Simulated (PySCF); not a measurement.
**C6H10O3Si: density, localisation and related maps**

Input

```
{"job": {"kind": "nmr", "xc": "PBE0", "basis": "pcSseg-1"}, "charge": 0, "multiplicity": 1}
C      2.496495    -0.265879    -1.419245
C      1.647241    -0.791052    -0.286256
O      1.612652    -1.958704     0.018907
C      0.850977     0.254910     0.404381
C      0.278968    -0.043563     1.763954
C     -0.647434     0.025874     0.603096
Si    -1.818010     1.505781     0.312865
O     -1.098001    -1.252528     0.174879
C     -2.152940    -1.272508    -0.572829
O     -2.798703    -0.312132    -0.917599
H      1.871455     0.266210    -2.133708
H      3.234751     0.430941    -1.027042
H      3.004860    -1.088102    -1.915919
H      1.132701     1.275962     0.182770
H      0.495844    -1.028458     2.152714
H      0.251814     0.749540     2.493940
H     -3.094642     1.309329     0.981992
H     -1.758829     1.973930    -1.063942
H     -1.105869     2.532968     1.108774
H     -2.408478    -2.301841    -0.864770
```

Command:

```sh
OMP_NUM_THREADS=1 python probes_run.py task.json out
```

Geometry: GFN2-xTB.

Theory: PBE0/pcSseg-1, SCF density, gas phase, non-relativistic (PySCF).

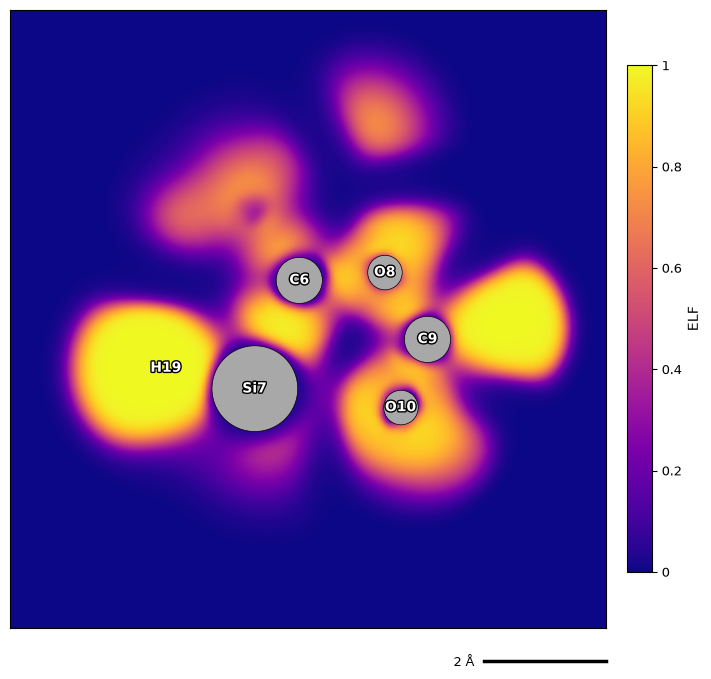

Figure 1. Electron localisation function on the plane of atoms C6, Si7 and H19. Grey discs cover the atomic cores.

Question: What do the fields say about this system?

Answer:
- The section cuts through C, Si, O and H sites.
- C–O (1.21 Å): the ELF peaks at about 0.85 between the atoms (a multiple bond).
- C–Si (1.91 Å): the ELF peaks at about 1 between the atoms, as expected for localised, covalent bonding.
- C–O (1.29 Å): the ELF peaks at about 0.90 between the atoms, as expected for a short, strongly polar bond.
- Si–H (1.48 Å): the ELF climbs to about 1 towards the hydrogen, as it does in any bond to H.
- The ELF also peaks beside O10, away from the bonds: lone-pair regions.

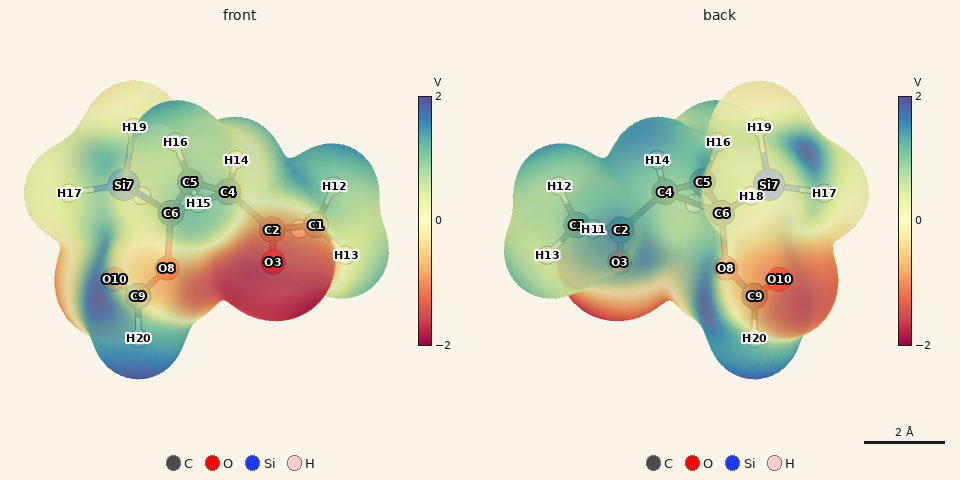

Figure 2. The electrostatic potential painted on the density surface at 0.004 e/bohr³, seen from the front and from behind; red is negative and blue positive.

Question: Which sites attract a positive test charge, and which a negative one?

Answer: A positive charge is drawn to the negative regions and a negative charge to the positive ones. The most negative region (about −1.8 V) lies over O3, the most positive (about +1.9 V) over Si7, C9 and H20. O3 is a likely acceptor of a hydrogen bond.

Run time: the PBE0/pcSseg-1 NMR shielding run behind this (20 atoms in its input) took 1.7 min of wall time on one thread of Arm Neoverse N1, with a peak memory of 1 GiB. The host was shared, so the time is rough.
